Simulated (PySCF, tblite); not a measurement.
**C₂H₁₂GeN₂Si: geometry, infrared bands and NMR shifts**

What infrared bands and NMR shifts should C₂H₁₂GeN₂Si (`CN[Si@@H](C)[NH][GeH3]`) show?

Programs: tblite 0.8.0 and PySCF 2.14.0, with density-fitted response routines of our own. Each step states its level of theory. These are calculated values for one molecule in the gas phase, unless marked as measured. Atoms are numbered from 0 throughout.

### 1 Starting geometry

18 atoms, charge 0, multiplicity 1; geometry from: force field or distance geometry start.

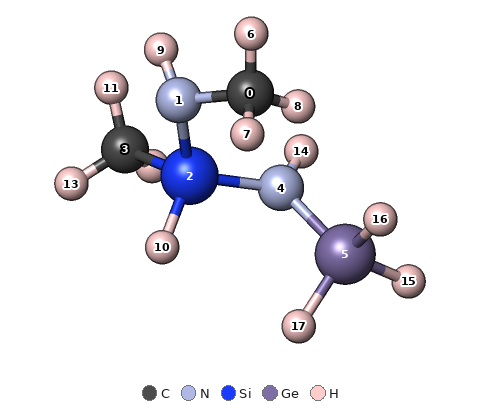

The starting geometry (carbon dark grey, nitrogen light blue, silicon blue, germanium purple, hydrogen pink), atoms numbered.

### 2 Relaxing the molecule with GFN2-xTB

The job: settings as JSON, then the geometry in Å.

```
{"job": {"kind": "relax", "xc": "GFN2-xTB", "basis": "xTB"}, "charge": 0, "multiplicity": 1}
C     -0.717500     2.001400     0.248400
N     -1.524900     0.799200     0.397600
Si    -0.436800    -0.618600     0.340000
C     -1.471600    -2.021900    -0.362200
N      0.955800    -0.449600    -0.665400
Ge     2.489100     0.153400     0.054500
H     -1.406900     2.790700    -0.129300
H     -0.362900     2.308000     1.269700
H      0.115900     1.773200    -0.431100
H     -2.293300     0.728200    -0.280800
H     -0.038900    -0.962100     1.699100
H     -2.349800    -1.613100    -0.886300
H     -0.852600    -2.647600    -1.013800
H     -1.800500    -2.657600     0.485200
H      0.869200    -0.537500    -1.679400
H      3.705800    -0.272100    -0.781000
H      2.458700     1.693200     0.245900
H      2.652300    -0.460900     1.477400
```

The run is started by

```bash
$ OMP_NUM_THREADS=1 python probes_run.py task.json out
```

This one command runs all jobs of the session in turn.

Log:

```text
step      E/eV     max force
  0    -541.80308    1.639
  1    -541.95478    0.975
  2    -542.04532    0.753
  3    -542.08436    0.637
  4    -542.12191    0.467
  5    -542.14770    0.476
  6    -542.17188    0.431
  7    -542.19184    0.438
  8    -542.21273    0.330
  9    -542.22562    0.225
 10    -542.23282    0.187
 11    -542.23787    0.179
 12    -542.24256    0.169
 13    -542.24730    0.170
 14    -542.25146    0.122
 15    -542.25496    0.124
 16    -542.25809    0.120
 17    -542.26071    0.123
 18    -542.26297    0.115
 19    -542.26543    0.135
 20    -542.26834    0.147
 21    -542.27122    0.132
 22    -542.27339    0.131
 23    -542.27524    0.154
 24    -542.27767    0.229
 25    -542.28041    0.219
 26    -542.28257    0.123
 27    -542.28408    0.088
 28    -542.28563    0.146
 29    -542.28803    0.281
 30    -542.28974    0.333
 31    -542.29380    0.218
 32    -542.29660    0.119
 33    -542.29915    0.131
 34    -542.30229    0.212
 35    -542.30689    0.274
 36    -542.30950    0.295
 37    -542.31073    0.206
 38    -542.31324    0.090
 39    -542.31439    0.077
 40    -542.31597    0.091
 41    -542.31715    0.081
 42    -542.31817    0.075
 43    -542.31907    0.072
 44    -542.32023    0.087
 45    -542.32151    0.078
 46    -542.32275    0.069
 47    -542.32392    0.086
 48    -542.32518    0.113
 49    -542.32676    0.119
 50    -542.32877    0.114
 51    -542.33093    0.095
 52    -542.33296    0.131
 53    -542.33409    0.148
 54    -542.33623    0.302
 55    -542.33780    0.232
 56    -542.34085    0.090
 57    -542.34159    0.082
 58    -542.34274    0.066
 59    -542.34362    0.088
 60    -542.34478    0.098
 61    -542.34612    0.094
 62    -542.34729    0.070
 63    -542.34801    0.085
 64    -542.34844    0.049
 65    -542.34887    0.053
 66    -542.34935    0.055
 67    -542.34984    0.055
 68    -542.35026    0.059
 69    -542.35080    0.061
 70    -542.35140    0.064
 71    -542.35200    0.055
 72    -542.35249    0.046
 73    -542.35293    0.053
 74    -542.35339    0.050
 75    -542.35384    0.049
 76    -542.35430    0.056
 77    -542.35483    0.058
 78    -542.35553    0.064
 79    -542.35633    0.074
 80    -542.35693    0.062
 81    -542.35737    0.054
 82    -542.35773    0.040
 83    -542.35826    0.041
 84    -542.35877    0.037
 85    -542.35916    0.033
 86    -542.35936    0.035
 87    -542.35953    0.032
 88    -542.35976    0.029
 89    -542.36010    0.031
 90    -542.36046    0.036
 91    -542.36071    0.030
 92    -542.36091    0.034
 93    -542.36117    0.037
 94    -542.36165    0.043
 95    -542.36246    0.055
 96    -542.36344    0.120
 97    -542.36393    0.106
 98    -542.36505    0.073
 99    -542.36569    0.064
100    -542.36641    0.053
101    -542.36709    0.052
102    -542.36774    0.078
103    -542.36828    0.083
104    -542.36892    0.065
105    -542.36963    0.052
106    -542.37030    0.040
107    -542.37042    0.066
108    -542.37090    0.050
109    -542.37113    0.046
110    -542.37169    0.082
111    -542.37272    0.121
112    -542.37364    0.118
113    -542.37510    0.072
114    -542.37589    0.060
115    -542.37637    0.076
116    -542.37686    0.056
117    -542.37731    0.072
118    -542.37793    0.052
119    -542.37889    0.054
120    -542.37948    0.050
121    -542.38005    0.061
122    -542.38055    0.069
123    -542.38089    0.034
124    -542.38119    0.049
125    -542.38140    0.041
126    -542.38178    0.045
127    -542.38202    0.043
128    -542.38220    0.036
129    -542.38242    0.032
130    -542.38267    0.028
131    -542.38292    0.040
132    -542.38311    0.039
133    -542.38324    0.026
134    -542.38335    0.032
135    -542.38347    0.039
136    -542.38369    0.038
137    -542.38387    0.038
138    -542.38401    0.040
139    -542.38413    0.026
140    -542.38423    0.028
141    -542.38432    0.025
142    -542.38441    0.035
143    -542.38451    0.036
144    -542.38461    0.028
145    -542.38474    0.030
146    -542.38489    0.029
147    -542.38503    0.038
148    -542.38518    0.038
149    -542.38533    0.034
150    -542.38551    0.034
151    -542.38573    0.047
152    -542.38607    0.055
153    -542.38659    0.063
154    -542.38727    0.056
155    -542.38793    0.063
156    -542.38848    0.043
157    -542.38882    0.035
158    -542.38902    0.034
159    -542.38915    0.029
160    -542.38927    0.032
161    -542.38943    0.030
162    -542.38962    0.035
163    -542.38984    0.036
164    -542.39007    0.037
165    -542.39035    0.040
166    -542.39070    0.052
167    -542.39102    0.053
168    -542.39133    0.068
169    -542.39171    0.073
170    -542.39229    0.069
171    -542.39261    0.052
172    -542.39327    0.048
173    -542.39400    0.053
174    -542.39470    0.055
175    -542.39501    0.078
176    -542.39573    0.075
177    -542.39622    0.081
178    -542.39704    0.062
179    -542.39751    0.056
180    -542.39821    0.050
181    -542.39858    0.061
182    -542.39889    0.063
183    -542.39932    0.055
184    -542.39972    0.069
185    -542.40019    0.040
186    -542.40036    0.035
187    -542.40061    0.035
188    -542.40082    0.031
189    -542.40096    0.037
190    -542.40108    0.039
191    -542.40116    0.039
192    -542.40123    0.034
193    -542.40131    0.031
194    -542.40141    0.028
195    -542.40151    0.027
196    -542.40165    0.023
197    -542.40182    0.031
198    -542.40204    0.031
199    -542.40227    0.038
200    -542.40254    0.046
201    -542.40297    0.059
202    -542.40354    0.065
203    -542.40420    0.063
204    -542.40432    0.129
205    -542.40495    0.030
206    -542.40514    0.026
207    -542.40536    0.034
208    -542.40557    0.041
209    -542.40576    0.025
210    -542.40588    0.023
211    -542.40592    0.012
212    -542.40595    0.012
213    -542.40599    0.013
214    -542.40603    0.015
215    -542.40607    0.020
216    -542.40612    0.019
217    -542.40619    0.020
218    -542.40626    0.022
219    -542.40636    0.031
220    -542.40648    0.032
221    -542.40662    0.027
222    -542.40675    0.031
223    -542.40686    0.028
224    -542.40696    0.026
225    -542.40703    0.026
226    -542.40708    0.018
227    -542.40711    0.012
228    -542.40713    0.009
```

The steps of the relaxation: (not every step is listed)

```csv
step,energy from step 0 (eV),largest force (eV/Å)
0,0.0000,1.6388
1,-0.1517,0.9752
2,-0.2422,0.7527
3,-0.2813,0.6369
4,-0.3188,0.4674
5,-0.3446,0.4760
6,-0.3688,0.4315
7,-0.3888,0.4379
8,-0.4096,0.3299
29,-0.4850,0.2806
50,-0.5257,0.1136
71,-0.5489,0.0549
92,-0.5578,0.0344
113,-0.5720,0.0718
134,-0.5803,0.0316
155,-0.5848,0.0629
176,-0.5926,0.0754
197,-0.5987,0.0312
218,-0.6032,0.0221
223,-0.6038,0.0283
224,-0.6039,0.0255
225,-0.6039,0.0262
226,-0.6040,0.0179
227,-0.6040,0.0122
228,-0.6041,0.0094
```

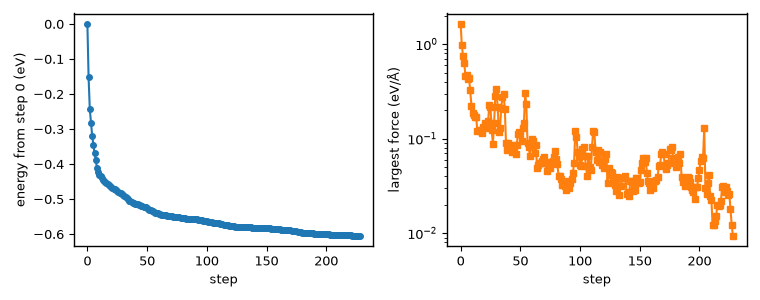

Energy and force, step by step.

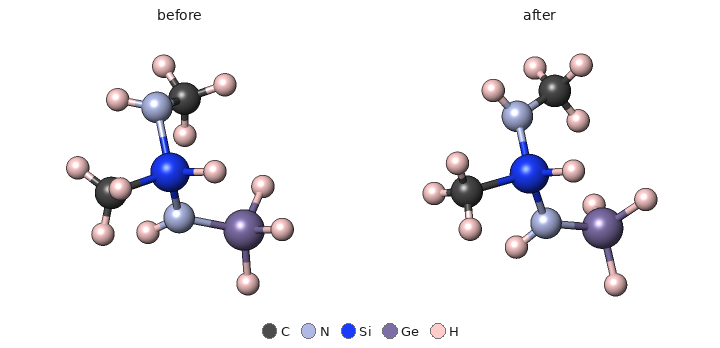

The geometry before (left) and after (right).

Close pairs (by a distance rule), those that changed most:

```csv
bond,before (Å),after (Å),change (Å)
Ge5–H17,1.558,1.493,-0.066
N1–Si2,1.788,1.723,-0.065
Ge5–H16,1.552,1.508,-0.044
Ge5–H15,1.536,1.500,-0.036
C0–H7,1.124,1.096,-0.028
C3–H13,1.109,1.084,-0.026
C0–H6,1.114,1.092,-0.022
N1–H9,1.027,1.009,-0.018
```

The final coordinates are the input of the step that follows.

### 3 Infrared spectrum with GFN2-xTB

The job: settings as JSON, then the geometry in Å.

```
{"job": {"kind": "ir", "xc": "GFN2-xTB", "basis": "xTB"}, "charge": 0, "multiplicity": 1}
C     -0.738981     2.027642     0.551348
N     -1.280754     0.761620     0.125721
Si    -0.447938    -0.737685     0.294799
C     -1.549021    -2.042608    -0.514202
N      1.080544    -0.704571    -0.526835
Ge     2.529684     0.304530    -0.159922
H     -1.154976     2.840668    -0.047592
H     -0.935311     2.239030     1.608470
H      0.341749     2.005775     0.406017
H     -2.287654     0.746642     0.189618
H     -0.120414    -1.090736     1.689430
H     -1.801114    -1.787212    -1.537572
H     -1.055347    -3.006785    -0.521283
H     -2.474658    -2.153384     0.038304
H      1.075947    -1.113612    -1.447952
H      3.748262    -0.476525    -0.554896
H      2.540777     1.611578    -0.911691
H      2.520445     0.581951     1.306581
```

Log:

```text
mode    cm-1     km/mol
  1      62.2      0.51
  2      83.2      1.85
  3     110.6      1.40
  4     116.7      0.63
  5     127.7      1.04
  6     156.2      2.50
  7     168.0      1.38
  8     177.2      4.69
  9     257.9     19.53
 10     312.0     86.62
 11     331.9     14.90
 12     462.7     83.48
 13     513.2     17.82
 14     552.0    131.54
 15     603.9     64.99
 16     659.0    193.47
 17     705.8    130.54
 18     750.2     21.97
 19     772.4    387.03
 20     790.9    100.10
 21     819.7     62.27
 22     825.9    124.35
 23     848.6    156.97
 24     857.6    273.10
 25     932.1    216.17
 26    1055.5     28.76
 27    1108.7      3.09
 28    1150.6    213.01
 29    1158.0     85.05
 30    1354.2     85.61
 31    1378.6      9.14
 32    1415.2      2.19
 33    1480.1      1.54
 34    1497.7      0.97
 35    1498.6      0.18
 36    1507.7      0.04
 37    1913.1    268.79
 38    1987.4    469.26
 39    2064.0    416.40
 40    2142.8    373.87
 41    2905.5     70.40
 42    2967.0     54.59
 43    2991.1     37.59
 44    3050.8     34.08
 45    3062.9     46.72
 46    3069.5     23.68
 47    3441.3      6.55
 48    3449.0      1.25
```

The strongest bands and the atoms that carry them (share of the mass-weighted mode):

```csv
cm⁻¹,km/mol,atoms
772,387.0,"H17 34 %, H15 28 %, H16 17 %"
858,273.1,"H16 40 %, H15 25 %"
932,216.2,"N4 41 %, Si2 27 %, H14 12 %"
1151,213.0,"H14 73 %, N4 16 %"
1913,268.8,"H16 82 %, H15 11 %"
1987,469.3,"H15 75 %, H16 15 %"
2064,416.4,"H17 84 %, H15 13 %"
2143,373.9,H10 96 %
```

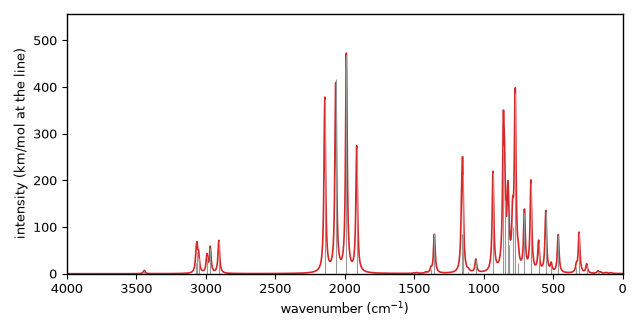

The infrared spectrum from these modes, unscaled. Lines are broadened to a width of 14 cm⁻¹ (Lorentzian).

### 4 Shielding tensors: PBE0/pcSseg-1

The job, as its differences from that of step 3:

```diff
@@ -1,2 +1,2 @@
-{"job": {"kind": "ir", "xc": "GFN2-xTB", "basis": "xTB"}, "charge": 0, "multiplicity": 1}
+{"job": {"kind": "nmr", "xc": "PBE0", "basis": "pcSseg-1"}, "charge": 0, "multiplicity": 1}
 C     -0.738981     2.027642     0.551348
```

Method: GIAO PBE0/pcSseg-1 NMR shielding, non-relativistic, gas phase.

Log:

```text
coarse grid: 64096 points
cycle   1  E = -2558.5009439112  dE = -2.565e-01  |g| = 1.025e+00  |ddm| = 3.790e+00
cycle   2  E = -2558.4129504265  dE =  8.799e-02  |g| = 1.169e+00  |ddm| = 1.401e+00
cycle   3  E = -2558.6123936387  dE = -1.994e-01  |g| = 1.649e-01  |ddm| = 9.712e-01
cycle   4  E = -2558.6177067863  dE = -5.313e-03  |g| = 6.140e-02  |ddm| = 1.728e-01
cycle   5  E = -2558.6183545284  dE = -6.477e-04  |g| = 9.474e-03  |ddm| = 5.013e-02
cycle   6  E = -2558.6183719791  dE = -1.745e-05  |g| = 3.810e-03  |ddm| = 1.211e-02
cycle   7  E = -2558.6183746882  dE = -2.709e-06  |g| = 7.341e-04  |ddm| = 3.430e-03
final grid: 133832 points
cycle   8  E = -2558.6184039843  dE = -3.360e-08  |g| = 8.832e-04  |ddm| = 2.493e-03
cycle   9  E = -2558.6184038180  dE =  1.663e-07  |g| = 1.282e-03  |ddm| = 1.805e-03
cycle  10  E = -2558.6184041473  dE = -3.293e-07  |g| = 9.919e-05  |ddm| = 1.057e-03
cycle  11  E = -2558.6184041495  dE = -2.223e-09  |g| = 2.497e-05  |ddm| = 1.140e-04
cycle  12  E = -2558.6184041496  dE = -1.037e-10  |g| = 3.570e-06  |ddm| = 1.853e-05
converged SCF energy = -2558.6184041496

GIAO shielding tensors (ppm)
atom      isotropic    diamagn.    paramagn.     s11        s22        s33       span
  0 C      155.020     244.860     -89.841    132.803    148.945    183.311     50.508
  1 N      227.883     324.902     -97.019    197.071    220.816    265.763     68.691
  2 Si     370.424     882.494    -512.071    338.219    382.791    390.261     52.041
  3 C      189.426     255.498     -66.072    182.804    187.526    197.949     15.145
  4 N      257.264     329.458     -72.195    221.141    248.655    301.996     80.855
  5 Ge    1473.323    2755.875   -1282.551   1340.208   1428.439   1651.323    311.114
  6 H       28.793      28.914      -0.120     23.826     26.451     36.102     12.276
  7 H       28.820      29.142      -0.321     23.883     26.357     36.222     12.339
  8 H       28.930      31.832      -2.903     22.876     30.621     33.292     10.416
  9 H       31.566      34.065      -2.499     21.984     30.979     41.735     19.751
 10 H       26.650      31.509      -4.859     23.127     25.091     31.733      8.606
 11 H       31.708      32.301      -0.593     27.698     29.550     37.875     10.177
 12 H       31.812      30.792       1.020     27.118     29.354     38.963     11.845
 13 H       31.858      30.758       1.099     27.172     29.146     39.255     12.084
 14 H       32.184      34.792      -2.607     21.992     30.649     43.912     21.920
 15 H       27.111      28.229      -1.118     19.647     22.246     39.439     19.793
 16 H       26.834      29.078      -2.243     19.500     22.715     38.289     18.789
 17 H       27.309      29.579      -2.269     20.981     23.533     37.415     16.434
```

Wall time 78 s (1 thread of Arm Neoverse N1, shared host); peak memory 0.8 GiB.

The references, computed at this level on geometries of the same kind, shield at (ppm): 1H TMS 31.72, 13C TMS 186.9, 29Si TMS 349.2, 15N NH3 267.7, 73Ge GeMe4 1331. Their shielding less the atom's gives the shift. The references are single molecules in the gas phase, so shifts against H2O, NH3, PH3, H3PO4 or CFCl3 are not on the usual liquid scales and can be off by tens of ppm. Atoms listed in one row are averaged.

```csv
atoms,environment,σ (ppm),δ (ppm)
C0,methyl carbon bonded to N,155.0,31.9
C3,methyl carbon bonded to Si,189.4,-2.5
H10,"hydrogen on a silicon bonded to C, 2 N",26.65,5.07
"H15, H16, H17",hydrogen on a germanium bonded to N,27.08,4.63
"H6, H7, H8",hydrogen on a methyl carbon bonded to N,28.85,2.87
H9,"hydrogen on a nitrogen bonded to C, Si",31.57,0.15
"H11, H12, H13",hydrogen on a methyl carbon bonded to Si,31.79,-0.08
H14,"hydrogen on a nitrogen bonded to Ge, Si",32.18,-0.47
N1,"nitrogen bonded to C, Si, H",227.9,39.8
N4,"nitrogen bonded to Ge, Si, H",257.3,10.5
Si2,"silicon bonded to C, 2 N, H",370.4,-21.3
Ge5,"germanium bonded to N, 3 H",1473,-142
```

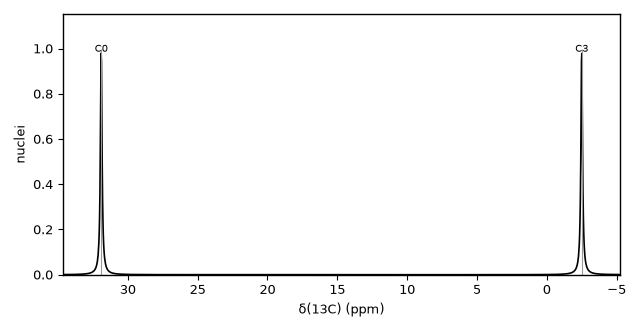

13C lines at the computed shifts, without couplings. Lines are broadened to a width of 0.14 ppm (Lorentzian).

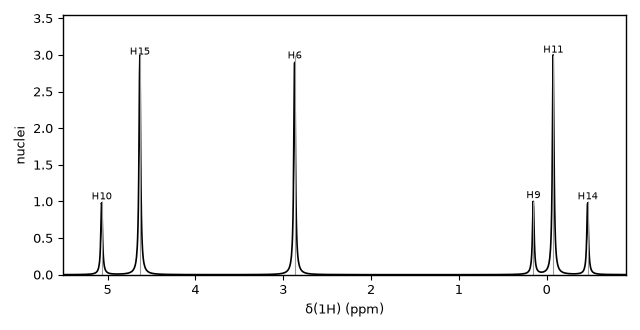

1H lines at the computed shifts, without couplings. Lines are broadened to a width of 0.02 ppm (Lorentzian).

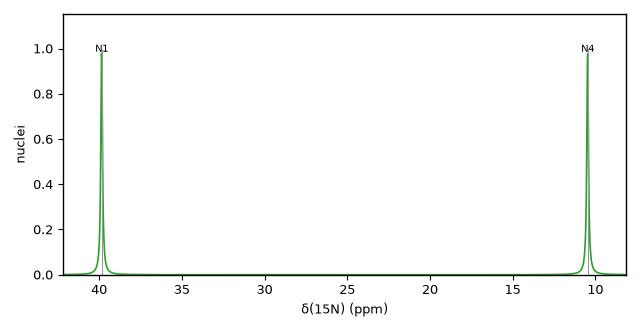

15N lines at the computed shifts, without couplings. Lines are broadened to a width of 0.12 ppm (Lorentzian).

Charges from the same density, by scheme (e):

```csv
atoms,Mulliken,IAO,Hirshfeld,ESP fit
C0,-0.11,-0.29,-0.07,0.00
N1,-0.69,-0.69,-0.25,-0.71
Si2,1.00,1.14,0.40,0.82
C3,-0.65,-0.74,-0.22,-0.89
N4,-0.89,-0.91,-0.34,-0.79
Ge5,0.40,0.62,0.35,0.36
```

Hirshfeld charges:

C0 -0.07; N1 -0.25; Si2 0.40; C3 -0.22; N4 -0.34; Ge5 0.35; H6 0.04; H7 0.03; H8 0.04; H9 0.11; H10 -0.10; H11 0.04; H12 0.04; H13 0.04; H14 0.11; H15 -0.08; H16 -0.08; H17 -0.07

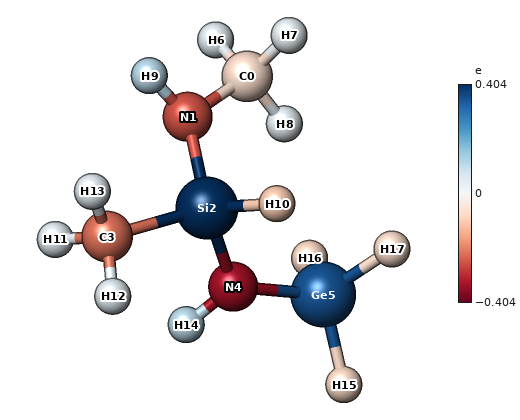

Hirshfeld charges, as colours on the atoms.

Mayer bond orders: C0–N1 0.98, N1–Si2 1.00, Si2–C3 0.95, Si2–N4 0.96, N4–Ge5 0.89.

The fields below are evaluated on a grid from the run's orbitals.

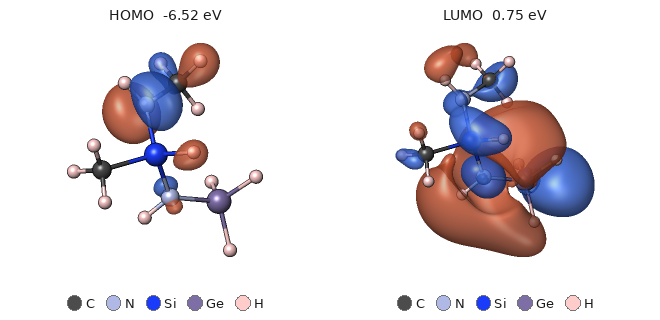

PBE0/pcSseg-1 orbitals near the gap, drawn at the value that encloses 70 % of each; the two colours are the two signs.

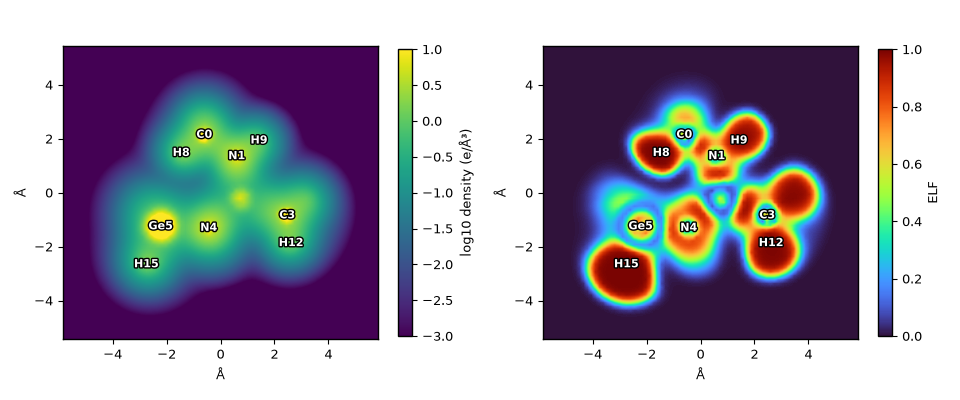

Density (left) and ELF (right) in a plane through or near 9 of the atoms.

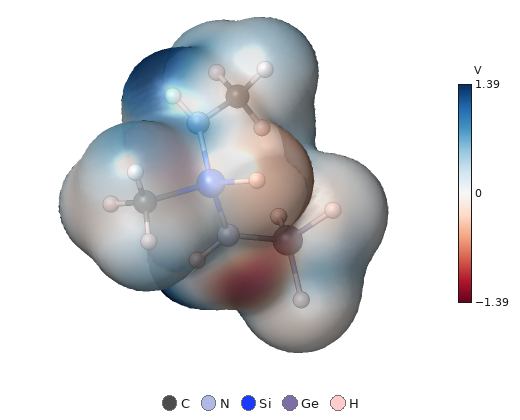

The potential that a unit positive charge feels on the 0.002 e/bohr³ surface, from -1.11 V near N1 to 1.39 V near H14.

### 5 Summary of results

| quantity | value |
| --- | --- |
| strongest single infrared mode (GFN2-xTB) | 1987 cm⁻¹, 469 km/mol |
| zero-point energy (GFN2-xTB) | 85.3 kcal/mol |
| 13C shifts against TMS (PBE0/pcSseg-1) | 31.9, -2.5 ppm |
| 1H shifts against TMS (PBE0/pcSseg-1, means over atoms taken as alike) | 5.07, 4.63, 2.87, 0.15, -0.08, -0.47 ppm |
| 15N shifts against NH3 (PBE0/pcSseg-1) | 39.8, 10.5 ppm |
| 29Si shifts against TMS (PBE0/pcSseg-1) | -21.3 ppm |
| 73Ge shifts against GeMe4 (PBE0/pcSseg-1) | -142 ppm |
| surface potential, least and greatest | -1.11 V and 1.39 V |

**Reading.** The optimisation took 228 steps and gained 0.604 eV; among the close pairs (by a distance rule), Ge5–H17 changed most, from 1.558 to 1.493 Å. All 48 modes are real, so the xTB geometry is a minimum. The strongest single mode, at 1987 cm⁻¹, moves mainly H15. GFN2-xTB is a fitted tight-binding method: band positions and strengths are rough. Its intensities can rank the bands wrongly. The most deshielded carbon is C0 (methyl carbon bonded to N), at 31.9 ppm: pulled downfield by the heteroatom. At PBE0/pcSseg-1: The largest span, 311 ppm, is at Ge5, where the paramagnetic term is -1283 ppm. Spin-orbit coupling is left out, which matters for shieldings and couplings at and beside the heavy atoms.
